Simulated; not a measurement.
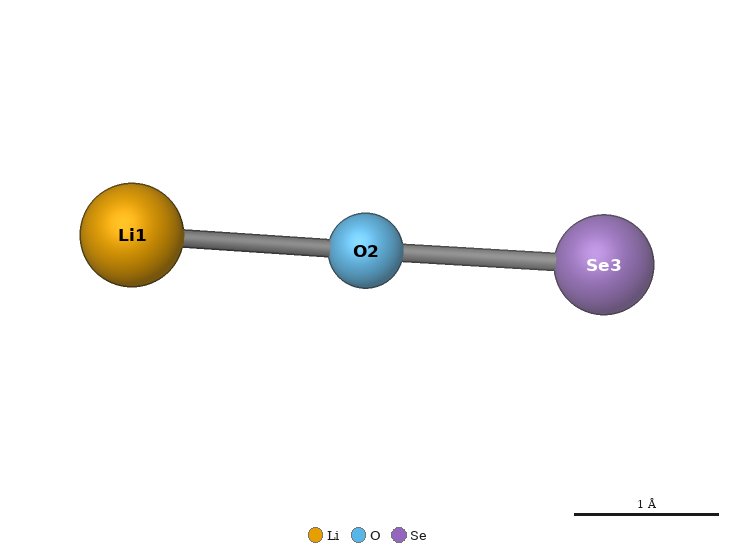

(Drawn from a calculation with the program.)

Orthographic view. Atoms fade into the background with distance from the viewer. The species is neutral and a spin doublet. Geometry: atoms displaced at random (about 0.02 Å) from a stationary point of PBE0-D4.

Give the geometry as a Z-matrix, atoms in numerical order, with these reference atoms: 2 to 1; 3 to 2, 1.

```
Li 
O    1   1.646
Se   2   1.679   1   179.5
```

Run time: the PBE-D4/def2-TZVPP run behind this (3 atoms in its input) needed 20 s of wall time on 2 threads (processor not recorded). The program was a development build.
